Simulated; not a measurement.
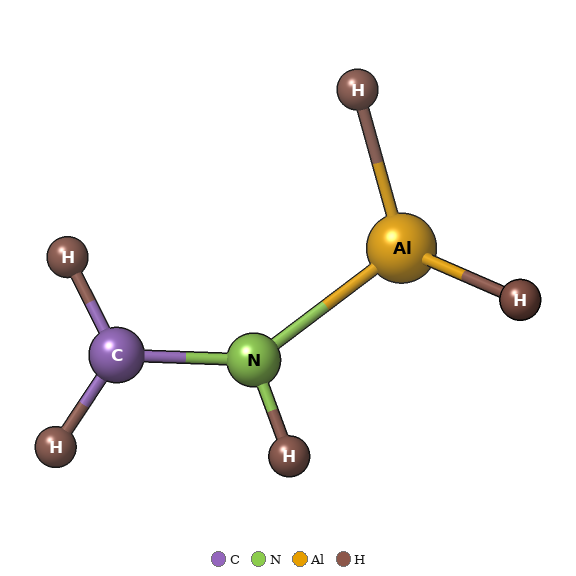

The species has charge −1 and is a spin singlet. Computed geometry: PBE-D4/def2-SVPD optimisation. No frequency run is at hand to confirm it as a minimum. Properties computed with RKS PBE-D4/def2-SVPD.

> Give the dispersion correction at this level.

−14.4 kJ/mol.

The run behind this (8 atoms in its input) took 30 s on 2 threads of Arm Neoverse V1. The host was shared with other jobs. The program was a development build.
